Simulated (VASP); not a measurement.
# Ta3Au2AsO13: geometry relaxation (part 1 of 8)

Ta3Au2AsO13 (R3m, 19 atoms in the cell), computed with Kohn-Sham DFT of a periodic cell, LDA, VASP PAW LDA potentials, recommended (VASP 6.6.1).

The structure was built on a prototype by a generator; it need not be a known phase. The run did not end well. It belongs to a series of runs on one base structure; here: xc = LDA.

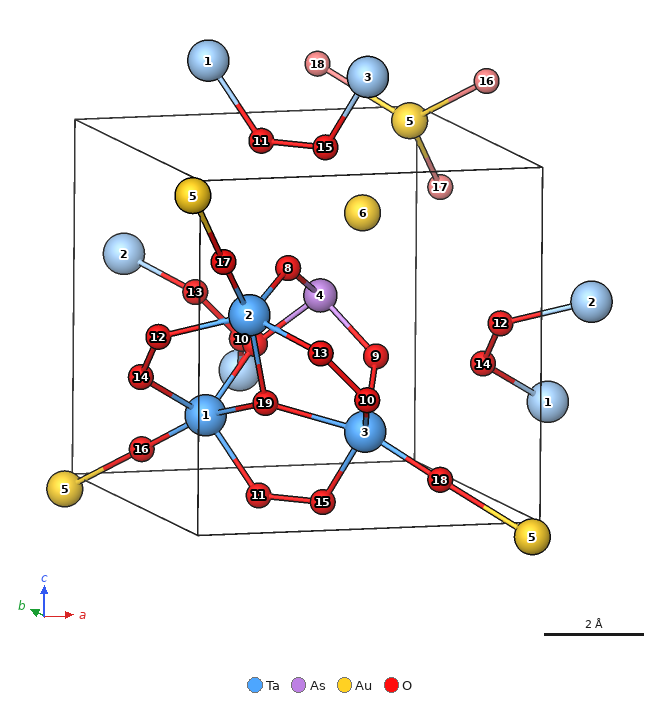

Figure 1. The starting structure (ball-and-stick view of the cell of the calculation, seen slightly off an axis; neighbours outside the cell are drawn fainter; atoms are numbered from 1 in the order of the input).

## INCAR
```
PREC     = Accurate       # precision mode
ENCUT    = 600            # plane-wave cutoff, eV
EDIFF    = 1E-7           # SCF threshold, eV
ISMEAR   = -1             # smearing method
SIGMA    = 0.05           # smearing width, eV
LREAL    = False          # projectors in reciprocal space
LASPH    = True           # aspherical terms in the spheres
NELM     = 80             # most SCF steps
ALGO     = Normal         # electronic algorithm
ISIF     = 3              # what is computed and relaxed
LWAVE    = False          # write WAVECAR
LCHARG   = False          # write CHGCAR
GGA      = CA             # functional
IBRION   = 2              # ionic algorithm
NSW      = 60             # ionic steps
EDIFFG   = -0.02          # ionic threshold
KPAR     = 4
```

## KPOINTS
```
Automatic mesh
0
Gamma
  4 4 4
```

## POSCAR
```
Ta3AsAu2O13
1.0
    5.2423700000      3.0266800000      4.1427300000
   -5.2423700000      3.0266800000      4.1427300000
    0.0000000000     -6.0533700000      4.1427300000
Ta As Au O
3 1 2 13
Direct
    0.2310800000      0.5722900000      0.2310800000
    0.2310800000      0.2310800000      0.5722900000
    0.5722900000      0.2310800000      0.2310800000
    0.5587800000      0.5587800000      0.5587800000
    0.9655900000      0.9655900000      0.9655900000
    0.7510500000      0.7510500000      0.7510500000
    0.4088400000      0.6676200000      0.4088400000
    0.4088400000      0.4088400000      0.6676200000
    0.6676200000      0.4088400000      0.4088400000
    0.4972600000      0.0131300000      0.3602400000
    0.3602400000      0.4972600000      0.0131300000
    0.0131300000      0.3602400000      0.4972600000
    0.3602400000      0.0131300000      0.4972600000
    0.0131300000      0.4972600000      0.3602400000
    0.4972600000      0.3602400000      0.0131300000
    0.1096300000      0.7480600000      0.1096300000
    0.1096300000      0.1096300000      0.7480600000
    0.7480600000      0.1096300000      0.1096300000
    0.3084000000      0.3084000000      0.3084000000
```

Hardware: 4 threads of Intel Xeon (Sapphire Rapids), 256 GiB of memory available, shared host.

Command:
```bash
cat potpaw_LDA.64/Ta_pv/POTCAR potpaw_LDA.64/As/POTCAR potpaw_LDA.64/Au/POTCAR potpaw_LDA.64/O/POTCAR > POTCAR
mpirun -np 4 vasp_std > vasp.out
```

## OSZICAR
```
N       E                     dE             d eps       ncg     rms          rms(c)
DAV:   1     0.125779840187E+04    0.12578E+04   -0.76948E+04  2204   0.172E+03
DAV:   2    -0.481702635363E+02   -0.13060E+04   -0.12643E+04  2538   0.401E+02
DAV:   3    -0.171766625609E+03   -0.12360E+03   -0.12238E+03  2656   0.125E+02
DAV:   4    -0.175026382800E+03   -0.32598E+01   -0.32378E+01  2720   0.203E+01
DAV:   5    -0.175122378985E+03   -0.95996E-01   -0.95881E-01  2624   0.316E+00    0.616E+01
DAV:   6    -0.151637655161E+03    0.23485E+02   -0.15328E+02  2638   0.460E+01    0.268E+01
DAV:   7    -0.150046853114E+03    0.15908E+01   -0.21450E+01  2576   0.191E+01    0.174E+01
DAV:   8    -0.149377120051E+03    0.66973E+00   -0.30414E+00  2864   0.879E+00    0.237E+00
DAV:   9    -0.149356129995E+03    0.20990E-01   -0.37907E-01  2568   0.280E+00    0.109E+00
DAV:  10    -0.149356491882E+03   -0.36189E-03   -0.10758E-01  2648   0.133E+00    0.606E-01
DAV:  11    -0.149354129134E+03    0.23627E-02   -0.16120E-02  2728   0.637E-01    0.304E-01
DAV:  12    -0.149354901600E+03   -0.77247E-03   -0.64759E-03  2656   0.329E-01    0.140E-01
DAV:  13    -0.149354684838E+03    0.21676E-03   -0.14157E-03  2872   0.182E-01    0.525E-02
DAV:  14    -0.149354757326E+03   -0.72488E-04   -0.48003E-04  2504   0.833E-02    0.391E-02
DAV:  15    -0.149354778313E+03   -0.20987E-04   -0.56453E-05  2688   0.356E-02    0.168E-02
DAV:  16    -0.149354788373E+03   -0.10060E-04   -0.51888E-05  2656   0.271E-02    0.854E-03
DAV:  17    -0.149354788810E+03   -0.43694E-06   -0.54613E-06  2896   0.108E-02    0.436E-03
DAV:  18    -0.149354789061E+03   -0.25057E-06   -0.11654E-06  2456   0.406E-03    0.198E-03
DAV:  19    -0.149354789120E+03   -0.59641E-07   -0.22202E-07  1872   0.215E-03
   1 F= -.14935479E+03 E0= -.14935476E+03  d E =-.149355E+03
       N       E                     dE             d eps       ncg     rms          rms(c)
DAV:   1    -0.157437014851E+03   -0.80822E+01   -0.23151E+02  2300   0.756E+01    0.256E+01
DAV:   2    -0.149986482432E+03    0.74505E+01   -0.31492E+01  2270   0.229E+01    0.118E+01
DAV:   3    -0.149154426432E+03    0.83206E+00   -0.19287E+00  2496   0.915E+00    0.403E+00
DAV:   4    -0.149044646152E+03    0.10978E+00   -0.73021E-01  2456   0.373E+00    0.160E+00
DAV:   5    -0.149043586886E+03    0.10593E-02   -0.57963E-02  2616   0.108E+00    0.916E-01
DAV:   6    -0.149044129498E+03   -0.54261E-03   -0.90530E-03  2808   0.495E-01    0.440E-01
DAV:   7    -0.149044623201E+03   -0.49370E-03   -0.30590E-03  2432   0.257E-01    0.107E-01
DAV:   8    -0.149044655950E+03   -0.32749E-04   -0.48154E-04  2672   0.952E-02    0.707E-02
DAV:   9    -0.149044696896E+03   -0.40946E-04   -0.83317E-05  2560   0.427E-02    0.218E-02
DAV:  10    -0.149044703851E+03   -0.69547E-05   -0.13738E-05  2536   0.186E-02    0.608E-03
DAV:  11    -0.149044705890E+03   -0.20393E-05   -0.31083E-06  2480   0.644E-03    0.263E-03
DAV:  12    -0.149044706471E+03   -0.58074E-06   -0.52690E-07  2344   0.319E-03    0.113E-03
DAV:  13    -0.149044706687E+03   -0.21617E-06   -0.13148E-07  1648   0.149E-03    0.562E-04
DAV:  14    -0.149044706706E+03   -0.19409E-07   -0.30991E-08  1440   0.753E-04
   2 F= -.14904471E+03 E0= -.14904470E+03  d E =0.310082E+00
       N       E                     dE             d eps       ncg     rms          rms(c)
DAV:   1    -0.152408114802E+03   -0.33634E+01   -0.79340E+01  2368   0.449E+01    0.156E+01
DAV:   2    -0.149955599057E+03    0.24525E+01   -0.84460E+00  2278   0.124E+01    0.730E+00
DAV:   3    -0.149675664759E+03    0.27993E+00   -0.64701E-01  2640   0.448E+00    0.321E+00
DAV:   4    -0.149630129376E+03    0.45535E-01   -0.22250E-01  2400   0.209E+00    0.157E+00
DAV:   5    -0.149627202453E+03    0.29269E-02   -0.30387E-02  2608   0.805E-01    0.539E-01
DAV:   6    -0.149627417761E+03   -0.21531E-03   -0.94232E-03  2864   0.460E-01    0.280E-01
DAV:   7    -0.149627404460E+03    0.13301E-04   -0.14094E-03  2632   0.180E-01    0.860E-02
DAV:   8    -0.149627434605E+03   -0.30145E-04   -0.55341E-04  2560   0.906E-02    0.527E-02
DAV:   9    -0.149627450621E+03   -0.16017E-04   -0.54733E-05  2544   0.387E-02    0.184E-02
DAV:  10    -0.149627455522E+03   -0.49008E-05   -0.23180E-05  2576   0.190E-02    0.793E-03
DAV:  11    -0.149627456994E+03   -0.14718E-05   -0.29198E-06  2448   0.779E-03    0.392E-03
DAV:  12    -0.149627457317E+03   -0.32303E-06   -0.15103E-06  2544   0.462E-03    0.140E-03
DAV:  13    -0.149627457639E+03   -0.32159E-06   -0.32347E-07  2104   0.221E-03    0.976E-04
DAV:  14    -0.149627457662E+03   -0.22997E-07   -0.42743E-08  1456   0.107E-03
   3 F= -.14962746E+03 E0= -.14962744E+03  d E =-.272669E+00
       N       E                     dE             d eps       ncg     rms          rms(c)
DAV:   1    -0.149978184557E+03   -0.35073E+00   -0.36987E+01  2132   0.256E+01    0.425E+00
DAV:   2    -0.149742640546E+03    0.23554E+00   -0.15998E+00  2412   0.494E+00    0.217E+00
DAV:   3    -0.149693119159E+03    0.49521E-01   -0.90939E-02  2494   0.179E+00    0.114E+00
DAV:   4    -0.149685719216E+03    0.73999E-02   -0.43750E-02  2472   0.901E-01    0.781E-01
DAV:   5    -0.149685334496E+03    0.38472E-03   -0.60583E-03  2528   0.339E-01    0.291E-01
DAV:   6    -0.149685364083E+03   -0.29587E-04   -0.20538E-03  3008   0.216E-01    0.103E-01
DAV:   7    -0.149685309968E+03    0.54116E-04   -0.36991E-04  2816   0.884E-02    0.361E-02
DAV:   8    -0.149685311717E+03   -0.17495E-05   -0.10957E-04  2496   0.372E-02    0.195E-02
DAV:   9    -0.149685313860E+03   -0.21424E-05   -0.85035E-06  2448   0.140E-02    0.599E-03
DAV:  10    -0.149685314865E+03   -0.10055E-05   -0.32705E-06  2536   0.750E-03    0.300E-03
DAV:  11    -0.149685314933E+03   -0.67812E-07   -0.66461E-07  2528   0.351E-03
   4 F= -.14968531E+03 E0= -.14968531E+03  d E =-.578573E-01
       N       E                     dE             d eps       ncg     rms          rms(c)
DAV:   1    -0.149707939342E+03   -0.22624E-01   -0.20806E+00  2132   0.605E+00    0.995E-01
DAV:   2    -0.149694587388E+03    0.13352E-01   -0.80949E-02  2384   0.115E+00    0.546E-01
DAV:   3    -0.149691872485E+03    0.27149E-02   -0.50668E-03  2510   0.404E-01    0.280E-01
DAV:   4    -0.149691465101E+03    0.40738E-03   -0.23869E-03  2448   0.214E-01    0.189E-01
DAV:   5    -0.149691434335E+03    0.30766E-04   -0.29379E-04  2520   0.814E-02    0.718E-02
DAV:   6    -0.149691438612E+03   -0.42772E-05   -0.93885E-05  2848   0.412E-02    0.165E-02
DAV:   7    -0.149691436030E+03    0.25825E-05   -0.14735E-05  2816   0.179E-02    0.830E-03
DAV:   8    -0.149691436309E+03   -0.27893E-06   -0.37458E-06  2304   0.693E-03    0.328E-03
DAV:   9    -0.149691436347E+03   -0.37980E-07   -0.35896E-07  2120   0.323E-03
   5 F= -.14969144E+03 E0= -.14969143E+03  d E =-.639787E-01
       N       E                     dE             d eps       ncg     rms          rms(c)
DAV:   1    -0.149816922310E+03   -0.12549E+00   -0.11989E+01  2132   0.153E+01    0.228E+00
DAV:   2    -0.149760727341E+03    0.56195E-01   -0.67380E-01  2236   0.345E+00    0.113E+00
DAV:   3    -0.149748822320E+03    0.11905E-01   -0.28608E-02  2528   0.955E-01    0.550E-01
DAV:   4    -0.149746791648E+03    0.20307E-02   -0.12153E-02  2424   0.490E-01    0.382E-01
DAV:   5    -0.149746651037E+03    0.14061E-03   -0.15070E-03  3008   0.174E-01    0.179E-01
DAV:   6    -0.149746656535E+03   -0.54980E-05   -0.37498E-04  2688   0.860E-02    0.472E-02
DAV:   7    -0.149746644033E+03    0.12502E-04   -0.81575E-05  2694   0.463E-02    0.152E-02
DAV:   8    -0.149746644407E+03   -0.37444E-06   -0.14691E-05  2592   0.139E-02    0.903E-03
DAV:   9    -0.149746644478E+03   -0.71299E-07   -0.27371E-06  2456   0.693E-03    0.373E-03
DAV:  10    -0.149746644527E+03   -0.48847E-07   -0.31967E-07  2104   0.309E-03
   6 F= -.14974664E+03 E0= -.14974664E+03  d E =-.552082E-01
       N       E                     dE             d eps       ncg     rms          rms(c)
DAV:   1    -0.149814019623E+03   -0.67375E-01   -0.90005E+00  2132   0.133E+01    0.199E+00
DAV:   2    -0.149771708042E+03    0.42312E-01   -0.50456E-01  2238   0.299E+00    0.101E+00
DAV:   3    -0.149762737224E+03    0.89708E-02   -0.21374E-02  2536   0.827E-01    0.487E-01
DAV:   4    -0.149761165422E+03    0.15718E-02   -0.94445E-03  2432   0.430E-01    0.337E-01
DAV:   5    -0.149761058396E+03    0.10703E-03   -0.11438E-03  2960   0.153E-01    0.157E-01
DAV:   6    -0.149761062056E+03   -0.36600E-05   -0.26896E-04  2720   0.732E-02    0.412E-02
DAV:   7    -0.149761053672E+03    0.83841E-05   -0.59284E-05  2670   0.390E-02    0.130E-02
DAV:   8    -0.149761053873E+03   -0.20080E-06   -0.99990E-06  2576   0.115E-02    0.755E-03
DAV:   9    -0.149761053954E+03   -0.81844E-07   -0.20715E-06  2496   0.597E-03    0.302E-03
DAV:  10    -0.149761053963E+03   -0.80636E-08   -0.18848E-07  1584   0.264E-03
   7 F= -.14976105E+03 E0= -.14976105E+03  d E =-.696176E-01
       N       E                     dE             d eps       ncg     rms          rms(c)
DAV:   1    -0.149779796875E+03   -0.18743E-01   -0.28278E+00  2132   0.656E+00    0.740E-01
DAV:   2    -0.149778047842E+03    0.17490E-02   -0.91509E-02  2322   0.126E+00    0.352E-01
DAV:   3    -0.149776958442E+03    0.10894E-02   -0.39972E-03  2648   0.339E-01    0.182E-01
DAV:   4    -0.149776758011E+03    0.20043E-03   -0.13431E-03  2496   0.176E-01    0.123E-01
DAV:   5    -0.149776747112E+03    0.10899E-04   -0.19150E-04  2776   0.617E-02    0.532E-02
DAV:   6    -0.149776747987E+03   -0.87498E-06   -0.35328E-05  2728   0.276E-02    0.142E-02
DAV:   7    -0.149776747619E+03    0.36847E-06   -0.81785E-06  2742   0.137E-02    0.565E-03
DAV:   8    -0.149776747708E+03   -0.89749E-07   -0.12636E-06  2488   0.436E-03    0.314E-03
DAV:   9    -0.149776747798E+03   -0.89713E-07   -0.31047E-07  2016   0.241E-03
   8 F= -.14977675E+03 E0= -.14977675E+03  d E =-.156938E-01
       N       E                     dE             d eps       ncg     rms          rms(c)
DAV:   1    -0.149778541308E+03   -0.17936E-02   -0.44490E-01  2132   0.260E+00    0.292E-01
DAV:   2    -0.149778262511E+03    0.27880E-03   -0.14263E-02  2330   0.497E-01    0.141E-01
DAV:   3    -0.149778091666E+03    0.17084E-03   -0.63230E-04  2648   0.134E-01    0.718E-02
DAV:   4    -0.149778060103E+03    0.31563E-04   -0.20936E-04  2496   0.698E-02    0.487E-02
DAV:   5    -0.149778058418E+03    0.16848E-05   -0.30380E-05  2776   0.246E-02    0.211E-02
DAV:   6    -0.149778058550E+03   -0.13151E-06   -0.55529E-06  2712   0.110E-02    0.558E-03
DAV:   7    -0.149778058500E+03    0.50246E-07   -0.12970E-06  2622   0.540E-03    0.224E-03
DAV:   8    -0.149778058512E+03   -0.12580E-07   -0.19080E-07  1720   0.177E-03
   9 F= -.14977806E+03 E0= -.14977806E+03  d E =-.170045E-01
       N       E                     dE             d eps       ncg     rms          rms(c)
DAV:   1    -0.149781968090E+03   -0.39096E-02   -0.10014E+00  2132   0.392E+00    0.312E-01
DAV:   2    -0.149783503817E+03   -0.15357E-02   -0.30286E-02  2390   0.711E-01    0.133E-01
DAV:   3    -0.149783341104E+03    0.16271E-03   -0.79598E-04  2640   0.129E-01    0.767E-02
DAV:   4    -0.149783290506E+03    0.50597E-04   -0.24736E-04  2502   0.698E-02    0.405E-02
DAV:   5    -0.149783285128E+03    0.53779E-05   -0.31917E-05  2608   0.300E-02    0.182E-02
DAV:   6    -0.149783285887E+03   -0.75896E-06   -0.19814E-05  2710   0.186E-02    0.927E-03
DAV:   7    -0.149783285218E+03    0.66940E-06   -0.23953E-06  2808   0.740E-03    0.486E-03
DAV:   8    -0.149783285184E+03    0.34110E-07   -0.21337E-06  2390   0.553E-03    0.165E-03
DAV:   9    -0.149783285191E+03   -0.66648E-08   -0.13489E-07  1760   0.188E-03
  10 F= -.14978329E+03 E0= -.14978328E+03  d E =-.522668E-02
       N       E                     dE             d eps       ncg     rms          rms(c)
DAV:   1    -0.149783736365E+03   -0.45118E-03   -0.76115E-01  2132   0.342E+00    0.272E-01
DAV:   2    -0.149784907265E+03   -0.11709E-02   -0.22997E-02  2388   0.619E-01    0.116E-01
DAV:   3    -0.149784783762E+03    0.12350E-03   -0.60433E-04  2648   0.113E-01    0.667E-02
DAV:   4    -0.149784745403E+03    0.38359E-04   -0.18764E-04  2510   0.609E-02    0.352E-02
DAV:   5    -0.149784741270E+03    0.41322E-05   -0.24324E-05  2624   0.262E-02    0.158E-02
DAV:   6    -0.149784741847E+03   -0.57713E-06   -0.15026E-05  2726   0.162E-02    0.804E-03
DAV:   7    -0.149784741342E+03    0.50590E-06   -0.18160E-06  2720   0.643E-03    0.422E-03
DAV:   8    -0.149784741318E+03    0.23960E-07   -0.15922E-06  2382   0.482E-03    0.143E-03
DAV:   9    -0.149784741323E+03   -0.51077E-08   -0.96198E-08  1544   0.164E-03
  11 F= -.14978474E+03 E0= -.14978474E+03  d E =-.668281E-02
       N       E                     dE             d eps       ncg     rms          rms(c)
DAV:   1    -0.149788409256E+03   -0.36679E-02   -0.60435E-01  2132   0.295E+00    0.380E-01
DAV:   2    -0.149788399721E+03    0.95349E-05   -0.17329E-02  2340   0.557E-01    0.161E-01
DAV:   3    -0.149788246966E+03    0.15275E-03   -0.66639E-04  2784   0.127E-01    0.755E-02
DAV:   4    -0.149788192203E+03    0.54763E-04   -0.16970E-04  2398   0.652E-02    0.283E-02
DAV:   5    -0.149788189010E+03    0.31929E-05   -0.35503E-05  2568   0.257E-02    0.144E-02
DAV:   6    -0.149788188469E+03    0.54131E-06   -0.48193E-06  2784   0.107E-02    0.833E-03
DAV:   7    -0.149788188485E+03   -0.16471E-07   -0.19048E-06  2368   0.558E-03    0.272E-03
DAV:   8    -0.149788188456E+03    0.29011E-07   -0.37078E-07  2352   0.315E-03
  12 F= -.14978819E+03 E0= -.14978819E+03  d E =-.344713E-02
       N       E                     dE             d eps       ncg     rms          rms(c)
DAV:   1    -0.149790279497E+03   -0.20910E-02   -0.11084E+00  2132   0.400E+00    0.515E-01
DAV:   2    -0.149790262187E+03    0.17311E-04   -0.31855E-02  2346   0.754E-01    0.218E-01
DAV:   3    -0.149789982147E+03    0.28004E-03   -0.12184E-03  2776   0.172E-01    0.102E-01
DAV:   4    -0.149789882378E+03    0.99769E-04   -0.30936E-04  2432   0.881E-02    0.380E-02
DAV:   5    -0.149789876679E+03    0.56987E-05   -0.64348E-05  2544   0.346E-02    0.194E-02
DAV:   6    -0.149789875708E+03    0.97156E-06   -0.86866E-06  2776   0.145E-02    0.112E-02
DAV:   7    -0.149789875753E+03   -0.45537E-07   -0.35009E-06  2472   0.753E-03    0.366E-03
DAV:   8    -0.149789875699E+03    0.53964E-07   -0.70027E-07  2544   0.425E-03
  13 F= -.14978988E+03 E0= -.14978987E+03  d E =-.513438E-02
       N       E                     dE             d eps       ncg     rms          rms(c)
DAV:   1    -0.149791207990E+03   -0.13322E-02   -0.23874E-01  2132   0.176E+00    0.157E-01
DAV:   2    -0.149791327446E+03   -0.11946E-03   -0.55665E-03  2600   0.313E-01    0.735E-02
DAV:   3    -0.149791285795E+03    0.41651E-04   -0.17969E-04  2782   0.599E-02    0.460E-02
DAV:   4    -0.149791277741E+03    0.80543E-05   -0.61539E-05  2576   0.341E-02    0.264E-02
DAV:   5    -0.149791276743E+03    0.99783E-06   -0.78135E-06  2646   0.143E-02    0.112E-02
DAV:   6    -0.149791277019E+03   -0.27539E-06   -0.52933E-06  2560   0.879E-03    0.390E-03
DAV:   7    -0.149791276850E+03    0.16871E-06   -0.78681E-07  2496   0.370E-03    0.186E-03
DAV:   8    -0.149791276859E+03   -0.92623E-08   -0.61376E-07  2248   0.269E-03
  14 F= -.14979128E+03 E0= -.14979127E+03  d E =-.140116E-02
       N       E                     dE             d eps       ncg     rms          rms(c)
DAV:   1    -0.149791953719E+03   -0.67687E-03   -0.62438E-01  2132   0.285E+00    0.254E-01
DAV:   2    -0.149792267965E+03   -0.31425E-03   -0.14584E-02  2600   0.506E-01    0.118E-01
DAV:   3    -0.149792159442E+03    0.10852E-03   -0.46886E-04  2776   0.967E-02    0.741E-02
DAV:   4    -0.149792138378E+03    0.21065E-04   -0.16101E-04  2560   0.550E-02    0.425E-02
DAV:   5    -0.149792135745E+03    0.26323E-05   -0.20293E-05  2608   0.231E-02    0.180E-02
DAV:   6    -0.149792136474E+03   -0.72909E-06   -0.14179E-05  2544   0.143E-02    0.640E-03
DAV:   7    -0.149792136022E+03    0.45230E-06   -0.20993E-06  2728   0.600E-03    0.307E-03
DAV:   8    -0.149792136038E+03   -0.16118E-07   -0.15995E-06  2328   0.435E-03    0.163E-03
DAV:   9    -0.149792136005E+03    0.33269E-07   -0.20701E-07  1896   0.206E-03
  15 F= -.14979214E+03 E0= -.14979213E+03  d E =-.226031E-02
       N       E                     dE             d eps       ncg     rms          rms(c)
DAV:   1    -0.149793872375E+03   -0.17363E-02   -0.33093E-01  2132   0.199E+00    0.177E-01
DAV:   2    -0.149793792785E+03    0.79590E-04   -0.56984E-03  2392   0.308E-01    0.846E-02
DAV:   3    -0.149793656360E+03    0.13642E-03   -0.35613E-04  2752   0.872E-02    0.427E-02
DAV:   4    -0.149793624185E+03    0.32176E-04   -0.84172E-05  2504   0.436E-02    0.229E-02
```

Cost: the LDA cell relaxation behind this (19 atoms in its input) was stopped at its time limit after 68 min of wall time on 4 MPI ranks of Intel Xeon Platinum 8488C (Sapphire Rapids). The machine was shared with other jobs.
